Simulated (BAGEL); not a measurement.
# C3H4F2 (SMILES F/C=C\CF): HF/STO-3G (density fitting with qzvpp-jkfit)

Aim: the energy change on altering one bond length of C3H4F2 at HF/STO-3G (density fitting with qzvpp-jkfit), from 2 runs. 

The calculation is run with BAGEL 1.2.2.

1 further run of the same task is left out (set aside as unsound or not needed).

## (1) Starting point

C3H4F2 has 9 atoms, charge 0, and is taken as a singlet. As SMILES, `F/C=C\CF`. Geometry: relaxed at PBE0-D4/def2-TZVP. This is one conformer, not always the lowest.

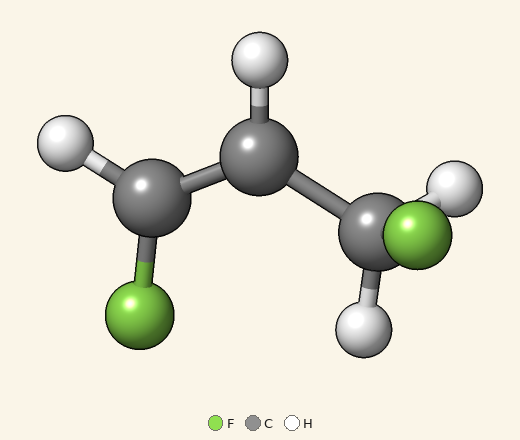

The structure, seen from a chosen angle (fluorine green, carbon grey, hydrogen white).

## (2) The energy at HF/STO-3G (density fitting with qzvpp-jkfit)

File hf.json:

```json
{ "bagel" : [

{
  "title" : "molecule",
  "basis" : "sto-3g",
  "df_basis" : "qzvpp-jkfit",
  "angstrom" : true,
  "geometry" : [
    { "atom" : "F", "xyz" : [      -1.771300,       0.696200,      -0.764200 ] },
    { "atom" : "C", "xyz" : [      -0.756800,      -0.083800,      -1.148800 ] },
    { "atom" : "C", "xyz" : [       0.269900,      -0.355400,      -0.364300 ] },
    { "atom" : "C", "xyz" : [       0.439500,       0.155200,       1.019400 ] },
    { "atom" : "F", "xyz" : [       1.656600,       0.811400,       1.133700 ] },
    { "atom" : "H", "xyz" : [      -0.888900,      -0.458700,      -2.156900 ] },
    { "atom" : "H", "xyz" : [       1.042400,      -1.001300,      -0.765600 ] },
    { "atom" : "H", "xyz" : [       0.449800,      -0.666700,       1.742700 ] },
    { "atom" : "H", "xyz" : [      -0.352600,       0.856800,       1.286900 ] }
  ]
},

{ "title" : "hf" },

{ "title" : "print", "file" : "orbitals.molden", "orbitals" : true }

]}
```

The run is started by

```console
$ BAGEL_NUM_THREADS=1 BAGEL hf.json > hf.out
```

What it wrote:

```text
* using 1 threads per process

  ===============================================================
  ===============================================================

  *** Geometry ***

  { "atom" : "F", "xyz" : [     -3.347272,      1.315627,     -1.444129 ] },
  { "atom" : "C", "xyz" : [     -1.430145,     -0.158359,     -2.170917 ] },
  { "atom" : "C", "xyz" : [      0.510037,     -0.671609,     -0.688427 ] },
  { "atom" : "C", "xyz" : [      0.830535,      0.293285,      1.926387 ] },
  { "atom" : "F", "xyz" : [      3.130520,      1.533324,      2.142383 ] },
  { "atom" : "H", "xyz" : [     -1.679778,     -0.866817,     -4.075950 ] },
  { "atom" : "H", "xyz" : [      1.969851,     -1.892183,     -1.446774 ] },
  { "atom" : "H", "xyz" : [      0.849999,     -1.259880,      3.293226 ] },
  { "atom" : "H", "xyz" : [     -0.666317,      1.619117,      2.431889 ] },

  Number of auxiliary basis functions:      451

  Since a DF basis is specified, we compute 2- and 3-index integrals:
    o Being stored without compression. Storage requirement is 0.003 GB

  Number of basis functions:       29
  Number of electrons      :       40

    * METHOD: MOLECULE                             0.39

  *** RHF ***

  === Nuclear Repulsion ===
   168.4425521106

      * DIIS with orbital gradients will be used.

  === RHF iteration (sto-3g) ===
      0       -310.44586956          0.01968571           0.03
      1       -310.55430815          0.00487443           0.03
      2       -310.56103743          0.00127069           0.03
      3       -310.56181015          0.00040325           0.03
      4       -310.56186186          0.00010976           0.04
      5       -310.56186904          0.00001887           0.03
      6       -310.56186926          0.00000519           0.03
      7       -310.56186928          0.00000118           0.03
      8       -310.56186928          0.00000030           0.03
      9       -310.56186928          0.00000011           0.04
     10       -310.56186928          0.00000003           0.03
     11       -310.56186928          0.00000001           0.04
    * SCF iteration converged.

    * Permanent dipole moment:
           (    0.185394,     0.429039,     0.215349) a.u.

    * METHOD: HF                                   0.56

    * METHOD: PRINT                                0.00

  ===============================================================
```

Run time: 1.4 s. Hardware: 1 thread of Intel Xeon at 2.50GHz (Skylake/Cascade Lake), shared host.

## (3) The distorted shape, same level

File input.json:

```json
{ "bagel": [

{
  "title": "molecule",
  "basis": "sto-3g",
  "df_basis": "qzvpp-jkfit",
  "angstrom": true,
  "geometry": [
    { "atom": "F", "xyz": [      -2.582881,       1.320185,      -0.456527 ] },
    { "atom": "C", "xyz": [      -0.756800,      -0.083800,      -1.148800 ] },
    { "atom": "C", "xyz": [       0.269900,      -0.355400,      -0.364300 ] },
    { "atom": "C", "xyz": [       0.439500,       0.155200,       1.019400 ] },
    { "atom": "F", "xyz": [       1.656600,       0.811400,       1.133700 ] },
    { "atom": "H", "xyz": [      -0.888900,      -0.458700,      -2.156900 ] },
    { "atom": "H", "xyz": [       1.042400,      -1.001300,      -0.765600 ] },
    { "atom": "H", "xyz": [       0.449800,      -0.666700,       1.742700 ] },
    { "atom": "H", "xyz": [      -0.352600,       0.856800,       1.286900 ] }
  ]
},

{ "title": "hf" },

{ "title": "print", "file": "orbitals.molden", "orbitals": true }

]}
```

The run is started by

```console
$ BAGEL_NUM_THREADS=1 BAGEL input.json > input.out
```

What it wrote:

```text
* using 1 threads per process

  ===============================================================
  ===============================================================

  *** Geometry ***

  { "atom" : "F", "xyz" : [     -4.880938,      2.494788,     -0.862711 ] },
  { "atom" : "C", "xyz" : [     -1.430145,     -0.158359,     -2.170917 ] },
  { "atom" : "C", "xyz" : [      0.510037,     -0.671609,     -0.688427 ] },
  { "atom" : "C", "xyz" : [      0.830535,      0.293285,      1.926387 ] },
  { "atom" : "F", "xyz" : [      3.130520,      1.533324,      2.142383 ] },
  { "atom" : "H", "xyz" : [     -1.679778,     -0.866817,     -4.075950 ] },
  { "atom" : "H", "xyz" : [      1.969851,     -1.892183,     -1.446774 ] },
  { "atom" : "H", "xyz" : [      0.849999,     -1.259880,      3.293226 ] },
  { "atom" : "H", "xyz" : [     -0.666317,      1.619117,      2.431889 ] },

  Number of auxiliary basis functions:      451

  Since a DF basis is specified, we compute 2- and 3-index integrals:
    o Being stored without compression. Storage requirement is 0.003 GB

  Number of basis functions:       29
  Number of electrons      :       40

    * METHOD: MOLECULE                             0.48

  *** RHF ***

  === Nuclear Repulsion ===
   150.3727831616

      * DIIS with orbital gradients will be used.

  === RHF iteration (sto-3g) ===
      0       -309.89679146          0.02206006           0.07
      1       -306.32530577          0.08601850           0.07
      2       -310.19174492          0.01158980           0.06
      3       -310.22351055          0.00826199           0.06
      4       -310.23721618          0.00585778           0.07
      5       -310.24504030          0.00385262           0.06
      6       -310.24862282          0.00194019           0.04
      7       -310.24989059          0.00012240           0.07
      8       -310.24989628          0.00003144           0.08
      9       -310.24989681          0.00000990           0.06
     10       -310.24989686          0.00000420           0.06
     11       -310.24989687          0.00000198           0.06
     12       -310.24989688          0.00000140           0.08
     13       -310.24989688          0.00000111           0.09
     14       -310.24989688          0.00000075           0.07
     15       -310.24989688          0.00000032           0.06
     16       -310.24989688          0.00000013           0.08
     17       -310.24989688          0.00000007           0.08
     18       -310.24989688          0.00000002           0.04
     19       -310.24989688          0.00000001           0.05
    * SCF iteration converged.

    * Permanent dipole moment:
           (   -0.141596,     0.622272,     0.208723) a.u.

    * METHOD: HF                                   1.52

    * METHOD: PRINT                                0.00

  ===============================================================
```

Run time: 2.7 s. Hardware: 1 thread of Intel Xeon at 2.50GHz (Skylake/Cascade Lake), shared host.

## (4) What came out

At HF/STO-3G (density fitting with qzvpp-jkfit):

| quantity | value |
| --- | --- |
| first shape: total energy | -310.56187 Eh |
| first shape: dipole moment | 1.31 D |
| first shape: HOMO energy | -8.35 eV |
| first shape: LUMO energy | 8.12 eV |
| first shape: HOMO–LUMO gap | 16.47 eV |
| distorted shape: total energy | -310.24990 Eh |
| distorted shape: dipole moment | 1.71 D |
| distorted shape: HOMO energy | -7.08 eV |
| distorted shape: LUMO energy | 2.66 eV |
| distorted shape: HOMO–LUMO gap | 9.75 eV |
| energy change with the F1–C2 bond stretched from 1.336 to 2.405 Å | 8.489 eV |

In words: One bond (distorted shape) is far stretched, which a spin-restricted single reference describes badly; a broken-symmetry solution may lie lower. With the F1–C2 bond stretched from 1.336 to 2.405 Å the energy rises by 8.49 eV (196 kcal/mol). The first shape isn't relaxed at this level, so the change isn't measured from a minimum. A restricted reference can't describe the breaking bond well at this length. The minimal basis adds a large error of its own.
